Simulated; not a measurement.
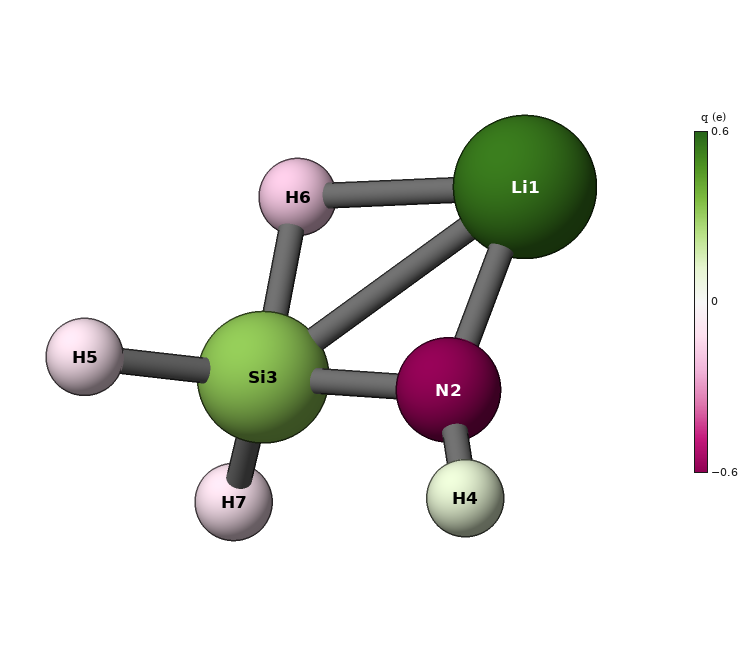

Atoms are coloured by their Mulliken charges. Computed geometry: PBE-D4/def2-SVP optimisation. No frequency run is at hand to confirm it as a minimum. Method: RKS PBE-D4/def2-SVP.

Give the Mulliken charges atom by atom.

```csv
atom,value (e)
Li1,0.54
N2,−0.59
Si3,0.32
H4,0.11
H5,−0.10
H6,−0.18
H7,−0.10
```

Mulliken values depend strongly on the basis set and can even reverse the polarity of a bond.

Cost: the run behind this (7 atoms in its input) took 19 s (wall time) on 2 threads of Intel Xeon Platinum 8259CL. The host was shared, and the program was a development build.
